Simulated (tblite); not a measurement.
**Run report: C$_{2}$H$_{8}$OSSi, geometry relaxation**

C$_{2}$H$_{8}$OSSi, computed with GFN2-xTB geometry optimisation, gas phase (tblite 0.8.0).

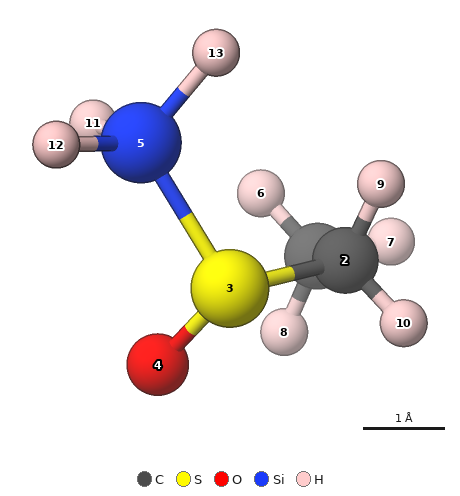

Figure 1. The input geometry (ball-and-stick view, seen at a tilt; atoms are numbered from 1 in the order of the input).

## Input
```
{"job": {"xc": "GFN2-xTB", "basis": "xTB", "kind": "relax"}, "charge": 0, "multiplicity": 1}
C     -1.539800    -0.200600     0.605900
C     -0.855100     0.892700    -0.199600
S      0.407100     0.252600    -1.345600
O     -0.062800    -1.068000    -1.874900
Si     2.019900    -0.298400    -0.068100
H     -0.858200    -0.751200     1.242500
H     -2.311000     0.249400     1.250300
H     -2.041000    -0.912800    -0.046300
H     -0.378000     1.620300     0.474000
H     -1.595200     1.419400    -0.791400
H      1.668300    -1.476000     0.760900
H      3.241700    -0.571900    -0.872900
H      2.299800     0.844900     0.847600
```

The first line tells a small driver script what to run in tblite; the rest is the geometry in Å.

Machine: 1 CPU thread, shared host.

Launch command:
```bash
OMP_NUM_THREADS=1 python <driver script> task.json out
```

## Output
```
step      E/eV     max force
  0    -472.92744    2.327
  1    -473.04815    1.089
  2    -473.08689    0.188
  3    -473.09058    0.166
  4    -473.09368    0.145
  5    -473.09665    0.172
  6    -473.09889    0.159
  7    -473.10091    0.121
  8    -473.10267    0.139
  9    -473.10416    0.114
 10    -473.10539    0.102
 11    -473.10659    0.105
 12    -473.10804    0.124
 13    -473.10973    0.129
 14    -473.11128    0.112
 15    -473.11248    0.090
 16    -473.11356    0.107
 17    -473.11469    0.128
 18    -473.11595    0.104
 19    -473.11738    0.105
 20    -473.11880    0.101
 21    -473.11990    0.082
 22    -473.12068    0.070
 23    -473.12124    0.056
 24    -473.12174    0.064
 25    -473.12239    0.074
 26    -473.12313    0.074
 27    -473.12384    0.067
 28    -473.12448    0.071
 29    -473.12515    0.072
 30    -473.12592    0.069
 31    -473.12669    0.066
 32    -473.12734    0.066
 33    -473.12796    0.074
 34    -473.12866    0.071
 35    -473.12936    0.063
 36    -473.12996    0.055
 37    -473.13048    0.083
 38    -473.13105    0.094
 39    -473.13171    0.069
 40    -473.13231    0.064
 41    -473.13268    0.062
 42    -473.13304    0.076
 43    -473.13340    0.062
 44    -473.13419    0.046
 45    -473.13452    0.053
 46    -473.13500    0.049
 47    -473.13532    0.046
 48    -473.13559    0.044
 49    -473.13575    0.038
 50    -473.13590    0.040
 51    -473.13615    0.043
 52    -473.13651    0.055
 53    -473.13690    0.050
 54    -473.13716    0.040
 55    -473.13729    0.034
 56    -473.13739    0.025
 57    -473.13752    0.030
 58    -473.13765    0.024
 59    -473.13773    0.023
 60    -473.13777    0.023
 61    -473.13783    0.021
 62    -473.13792    0.022
 63    -473.13800    0.024
 64    -473.13807    0.024
 65    -473.13812    0.019
 66    -473.13817    0.016
 67    -473.13822    0.015
 68    -473.13827    0.018
 69    -473.13831    0.019
 70    -473.13835    0.017
 71    -473.13843    0.021
 72    -473.13854    0.026
 73    -473.13866    0.024
 74    -473.13875    0.020
 75    -473.13882    0.022
 76    -473.13891    0.024
 77    -473.13904    0.027
 78    -473.13923    0.027
 79    -473.13941    0.030
 80    -473.13955    0.033
 81    -473.13967    0.032
 82    -473.13982    0.029
 83    -473.14000    0.029
 84    -473.14014    0.025
 85    -473.14022    0.019
 86    -473.14025    0.011
 87    -473.14027    0.009
 88    -473.14029    0.010
 89    -473.14031    0.012
 90    -473.14033    0.014
 91    -473.14036    0.017
 92    -473.14040    0.022
 93    -473.14047    0.025
 94    -473.14056    0.021
 95    -473.14064    0.020
 96    -473.14072    0.024
 97    -473.14082    0.030
 98    -473.14093    0.030
 99    -473.14105    0.028
100    -473.14115    0.028
101    -473.14122    0.022
102    -473.14129    0.023
103    -473.14134    0.019
104    -473.14137    0.013
105    -473.14139    0.012
106    -473.14140    0.009
107    -473.14141    0.006
108    -473.14142    0.005
109    -473.14142    0.004
110    -473.14142    0.003
111    -473.14142    0.003
112    -473.14142    0.003
113    -473.14142    0.003
114    -473.14143    0.004
115    -473.14143    0.003
```

## Trajectory as extended XYZ (Å, eV, eV/Å), 12 frames, from step=0 to step=115
```
13
Properties=species:S:1:pos:R:3:forces:R:3 step=0 energy=-472.92744
C    -1.5398   -0.2006    0.6059   -0.5170   0.2260   0.1820
C    -0.8551    0.8927   -0.1996   -0.3150   0.0080   1.1280
S     0.4071    0.2526   -1.3456   -0.6680   0.0320  -1.7770
O    -0.0628   -1.0680   -1.8749    0.1020   0.4110   0.2980
Si    2.0199   -0.2984   -0.0681    1.5770  -0.5970   1.6040
H    -0.8582   -0.7512    1.2425    0.2450   0.0150   0.0310
H    -2.3110    0.2494    1.2503    0.2290  -0.1130  -0.1910
H    -2.0410   -0.9128   -0.0463    0.1260   0.0210  -0.1390
H    -0.3780    1.6203    0.4740    0.0430  -0.1980  -0.2950
H    -1.5952    1.4194   -0.7914   -0.0560   0.0510  -0.2470
H     1.6683   -1.4760    0.7609    0.0820   0.3030  -0.3250
H     3.2417   -0.5719   -0.8729   -0.6320   0.1200   0.1480
H     2.2998    0.8449    0.8476   -0.2160  -0.2780  -0.4180
13
Properties=species:S:1:pos:R:3:forces:R:3 step=10 energy=-473.10539
C    -1.5429   -0.1961    0.6136    0.0150  -0.0500   0.0170
C    -0.8683    0.8985   -0.1767    0.0120   0.0270   0.0030
S     0.4008    0.2573   -1.3825   -0.0080   0.0220  -0.0990
O    -0.0789   -1.0595   -1.8701   -0.0070  -0.0120   0.0230
Si    2.0584   -0.3177    0.0133   -0.0300  -0.0030  -0.0290
H    -0.8314   -0.7273    1.2406    0.0640  -0.0190   0.0340
H    -2.3209    0.2182    1.2513   -0.0300   0.0300  -0.0090
H    -1.9995   -0.9078   -0.0702    0.0420  -0.0520  -0.0360
H    -0.3387    1.6116    0.4493   -0.0030   0.0650   0.0380
H    -1.5989    1.4248   -0.7910    0.0170   0.0390  -0.0040
H     1.6640   -1.5041    0.7540    0.0080  -0.0080   0.0450
H     3.1807   -0.5718   -0.8813   -0.0430   0.0070   0.0300
H     2.2714    0.8744    0.8319   -0.0370  -0.0440  -0.0130
13
Properties=species:S:1:pos:R:3:forces:R:3 step=20 energy=-473.11880
C    -1.4934   -0.1959    0.6032   -0.0260  -0.0570   0.0320
C    -0.8518    0.9236   -0.1776   -0.0130   0.0170   0.0350
S     0.3824    0.2582   -1.4050    0.0380  -0.0160   0.0310
O    -0.1324   -1.0562   -1.8627   -0.0390   0.0180  -0.0260
Si    2.0085   -0.3361    0.0202   -0.0320   0.0140  -0.0350
H    -0.7774   -0.6835    1.2599    0.0760   0.0220   0.0620
H    -2.3195    0.1740    1.2050   -0.0560   0.0190  -0.0050
H    -1.8695   -0.9411   -0.0934   -0.0310  -0.0550  -0.0500
H    -0.3218    1.6317    0.4537    0.0630   0.0410  -0.0030
H    -1.5941    1.4607   -0.7664   -0.0230  -0.0060  -0.0430
H     1.6508   -1.5162    0.7941   -0.0230   0.0240  -0.0280
H     3.1231   -0.5825   -0.8795    0.0520  -0.0160   0.0130
H     2.1906    0.8638    0.8307    0.0140  -0.0040   0.0180
13
Properties=species:S:1:pos:R:3:forces:R:3 step=31 energy=-473.12669
C    -1.4635   -0.1975    0.6147    0.0010  -0.0120   0.0000
C    -0.8450    0.9344   -0.1733   -0.0290  -0.0070   0.0370
S     0.3680    0.2664   -1.4223   -0.0010   0.0120   0.0320
O    -0.1980   -1.0224   -1.8901    0.0490  -0.0130  -0.0220
Si    1.9874   -0.3432    0.0073   -0.0450  -0.0210  -0.0110
H    -0.7511   -0.6201    1.3210    0.0090   0.0320   0.0370
H    -2.3487    0.1259    1.1590    0.0250   0.0570  -0.0210
H    -1.7579   -0.9815   -0.0823    0.0080  -0.0300  -0.0260
H    -0.3007    1.6509    0.4387   -0.0280  -0.0020  -0.0040
H    -1.5983    1.4588   -0.7612   -0.0110  -0.0040   0.0090
H     1.6032   -1.5136    0.7778   -0.0240  -0.0470  -0.0010
H     3.1364   -0.6011   -0.8423    0.0390  -0.0060  -0.0440
H     2.1638    0.8436    0.8351    0.0090   0.0410   0.0140
13
Properties=species:S:1:pos:R:3:forces:R:3 step=41 energy=-473.13268
C    -1.4405   -0.1958    0.6342   -0.0030  -0.0170   0.0020
C    -0.8473    0.9354   -0.1718   -0.0240   0.0200   0.0060
S     0.3747    0.2932   -1.4274   -0.0410   0.0130   0.0060
O    -0.1834   -0.9877   -1.9277    0.0220  -0.0030  -0.0040
Si    1.9697   -0.3632    0.0007    0.0080   0.0070  -0.0020
H    -0.7480   -0.5348    1.4035   -0.0350   0.0040   0.0170
H    -2.3746    0.1123    1.1019    0.0460  -0.0310   0.0140
H    -1.6498   -1.0282   -0.0397    0.0040   0.0080   0.0130
H    -0.3171    1.6694    0.4309   -0.0030   0.0150  -0.0110
H    -1.6216    1.4371   -0.7511    0.0210   0.0120  -0.0570
H     1.5422   -1.5459    0.7299    0.0020  -0.0100   0.0060
H     3.1375   -0.6164   -0.8276   -0.0010  -0.0180  -0.0420
H     2.1538    0.8251    0.8266    0.0020  -0.0010   0.0500
13
Properties=species:S:1:pos:R:3:forces:R:3 step=52 energy=-473.13651
C    -1.4296   -0.1905    0.6470    0.0210   0.0060  -0.0060
C    -0.8592    0.9408   -0.1756    0.0200   0.0180  -0.0480
S     0.3810    0.3134   -1.4225   -0.0420   0.0270   0.0030
O    -0.1572   -0.9688   -1.9426    0.0010   0.0090   0.0210
Si    1.9651   -0.3693   -0.0001    0.0430  -0.0100   0.0210
H    -0.7493   -0.4797    1.4461    0.0190  -0.0080   0.0070
H    -2.3843    0.0905    1.0861   -0.0080  -0.0100  -0.0060
H    -1.5863   -1.0477   -0.0090   -0.0220  -0.0040   0.0080
H    -0.3454    1.6975    0.4124    0.0090   0.0080   0.0120
H    -1.6330    1.4198   -0.7742   -0.0300  -0.0120  -0.0160
H     1.5207   -1.5627    0.7021    0.0020  -0.0070   0.0010
H     3.1132   -0.6321   -0.8572   -0.0190   0.0160   0.0210
H     2.1600    0.7892    0.8697    0.0060  -0.0340  -0.0180
13
Properties=species:S:1:pos:R:3:forces:R:3 step=62 energy=-473.13792
C    -1.4238   -0.1857    0.6483    0.0050   0.0020   0.0080
C    -0.8703    0.9476   -0.1837    0.0140   0.0000  -0.0170
S     0.3830    0.3246   -1.4149   -0.0080  -0.0020   0.0000
O    -0.1516   -0.9589   -1.9361    0.0030  -0.0010  -0.0060
Si    1.9655   -0.3785    0.0053    0.0120  -0.0030   0.0080
H    -0.7374   -0.4613    1.4476    0.0090   0.0000  -0.0010
H    -2.3813    0.0864    1.0873   -0.0030  -0.0060   0.0040
H    -1.5741   -1.0506    0.0000   -0.0060   0.0160   0.0070
H    -0.3688    1.7183    0.3976   -0.0130   0.0020   0.0090
H    -1.6525    1.4040   -0.7903    0.0030  -0.0040  -0.0020
H     1.5190   -1.5806    0.6925    0.0020   0.0040  -0.0140
H     3.1064   -0.6255   -0.8644   -0.0030  -0.0020   0.0110
H     2.1814    0.7607    0.8931   -0.0160  -0.0060  -0.0060
13
Properties=species:S:1:pos:R:3:forces:R:3 step=73 energy=-473.13866
C    -1.4123   -0.1800    0.6536    0.0030   0.0000   0.0060
C    -0.8748    0.9522   -0.1899    0.0090  -0.0030  -0.0140
S     0.3853    0.3306   -1.4152   -0.0040  -0.0070   0.0060
O    -0.1516   -0.9500   -1.9414    0.0030   0.0010  -0.0130
Si    1.9602   -0.3860    0.0076    0.0020  -0.0090   0.0130
H    -0.7141   -0.4476    1.4457    0.0040  -0.0080  -0.0080
H    -2.3659    0.0870    1.1043   -0.0030   0.0010  -0.0040
H    -1.5655   -1.0459    0.0076   -0.0040  -0.0010   0.0240
H    -0.3889    1.7375    0.3856   -0.0040  -0.0050  -0.0150
H    -1.6635    1.3858   -0.8051    0.0080   0.0120   0.0100
H     1.5160   -1.6032    0.6693   -0.0080   0.0130  -0.0050
H     3.1122   -0.6248   -0.8494   -0.0010   0.0160  -0.0030
H     2.1585    0.7450    0.9095   -0.0050  -0.0090   0.0020
13
Properties=species:S:1:pos:R:3:forces:R:3 step=83 energy=-473.14000
C    -1.3943   -0.1730    0.6642    0.0090   0.0120  -0.0060
C    -0.8763    0.9494   -0.2065   -0.0010   0.0030   0.0010
S     0.3896    0.3321   -1.4263   -0.0100  -0.0100   0.0170
O    -0.1435   -0.9423   -1.9707   -0.0010   0.0010  -0.0010
Si    1.9456   -0.3955    0.0142   -0.0140  -0.0070   0.0090
H    -0.6707   -0.4412    1.4336   -0.0100   0.0110  -0.0060
H    -2.3290    0.1085    1.1457    0.0040  -0.0020  -0.0060
H    -1.5784   -1.0449    0.0351    0.0030   0.0150   0.0090
H    -0.3972    1.7530    0.3504   -0.0060  -0.0280  -0.0020
H    -1.6760    1.3648   -0.8206    0.0150  -0.0110   0.0030
H     1.5021   -1.6336    0.6374    0.0050   0.0140  -0.0160
H     3.1191   -0.5910   -0.8240    0.0050   0.0100  -0.0020
H     2.1047    0.7142    0.9498    0.0010  -0.0080  -0.0010
13
Properties=species:S:1:pos:R:3:forces:R:3 step=94 energy=-473.14056
C    -1.3867   -0.1663    0.6707    0.0110   0.0130  -0.0090
C    -0.8754    0.9473   -0.2145   -0.0070   0.0100   0.0150
S     0.3891    0.3285   -1.4313    0.0020  -0.0100   0.0070
O    -0.1491   -0.9430   -1.9770    0.0110  -0.0100   0.0000
Si    1.9402   -0.4004    0.0148   -0.0130  -0.0070  -0.0020
H    -0.6574   -0.4216    1.4387   -0.0100  -0.0010   0.0080
H    -2.3194    0.1196    1.1533    0.0020  -0.0070  -0.0030
H    -1.5710   -1.0459    0.0540   -0.0070  -0.0040  -0.0040
H    -0.3980    1.7542    0.3380   -0.0080   0.0090  -0.0170
H    -1.6774    1.3527   -0.8323    0.0090   0.0050   0.0170
H     1.4965   -1.6541    0.6045    0.0140   0.0050  -0.0090
H     3.1270   -0.5608   -0.8131   -0.0030   0.0050   0.0070
H     2.0775    0.6902    0.9766   -0.0010  -0.0090  -0.0090
13
Properties=species:S:1:pos:R:3:forces:R:3 step=104 energy=-473.14137
C    -1.3849   -0.1534    0.6753    0.0020   0.0050  -0.0050
C    -0.8705    0.9496   -0.2209   -0.0050   0.0030   0.0030
S     0.3820    0.3058   -1.4379    0.0090  -0.0070   0.0070
O    -0.1618   -0.9750   -1.9561   -0.0010   0.0010  -0.0050
Si    1.9371   -0.4058    0.0114   -0.0050  -0.0030   0.0030
H    -0.6544   -0.4120    1.4413    0.0010   0.0080   0.0030
H    -2.3133    0.1414    1.1607    0.0010  -0.0010   0.0010
H    -1.5794   -1.0354    0.0649   -0.0040  -0.0050  -0.0070
H    -0.3842    1.7599    0.3186    0.0010  -0.0030  -0.0030
H    -1.6724    1.3559   -0.8374   -0.0060   0.0010   0.0060
H     1.5247   -1.6917    0.5494    0.0020  -0.0060   0.0000
H     3.1434   -0.4927   -0.7981    0.0080  -0.0020  -0.0100
H     2.0292    0.6539    1.0109   -0.0020   0.0090   0.0050
13
Properties=species:S:1:pos:R:3:forces:R:3 step=115 energy=-473.14143
C    -1.3851   -0.1528    0.6753    0.0000   0.0000   0.0000
C    -0.8715    0.9501   -0.2211    0.0010   0.0000  -0.0020
S     0.3825    0.3053   -1.4366    0.0030  -0.0010   0.0000
O    -0.1609   -0.9749   -1.9566   -0.0010   0.0010  -0.0010
Si    1.9375   -0.4071    0.0124   -0.0010   0.0000  -0.0010
H    -0.6544   -0.4083    1.4421   -0.0010  -0.0010   0.0010
H    -2.3143    0.1408    1.1599    0.0000   0.0000   0.0010
H    -1.5781   -1.0356    0.0652    0.0000   0.0010   0.0010
H    -0.3845    1.7602    0.3177    0.0000   0.0000   0.0010
H    -1.6738    1.3565   -0.8368   -0.0020   0.0000  -0.0010
H     1.5276   -1.6947    0.5484    0.0010  -0.0010   0.0010
H     3.1427   -0.4923   -0.8000    0.0000   0.0000   0.0000
H     2.0280    0.6532    1.0122    0.0000   0.0000   0.0000
```

## Summary

```json
{"quantity": "outcome", "value": "converged"}
{"quantity": "total energy", "value": "−473.1414 eV"}
{"quantity": "wall time", "value": "0.52 s"}
{"quantity": "peak memory", "value": "0.18 GiB"}
```

Hardware used: one thread of Intel Xeon Platinum 8488C. The machine was shared with other jobs.
